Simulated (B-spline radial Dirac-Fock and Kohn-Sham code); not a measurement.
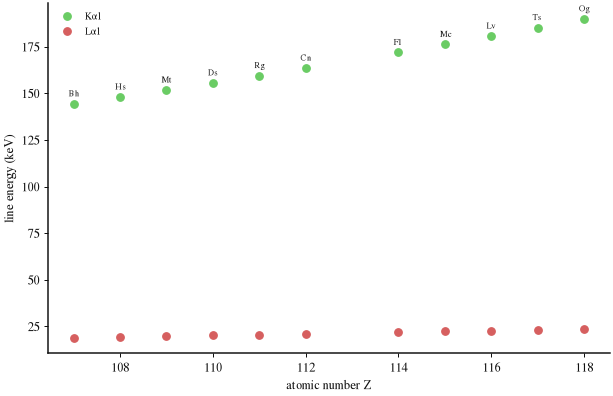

Fig. 1. A Moseley plot: X-ray line energies of free neutral atoms against atomic number. Species: Bh, Hs, Mt, Ds, Rg, Cn, Fl, Mc, Lv, Ts and Og. Computed with a B-spline radial code: Dirac–Fock ΔSCF (average of configuration, Fermi nucleus, Breit and QED terms, no correlation).

Kα1 runs from 144.4 keV (Bh) to 190.0 keV (Og), and its square root rises by 0.161 √keV a unit of Z on average; Lα1 runs from 19.01 keV (Bh) to 23.60 keV (Og), and its square root rises by 0.0452 √keV a unit of Z on average. The non-relativistic hydrogen-like slope for Kα1 is 0.101 √keV.
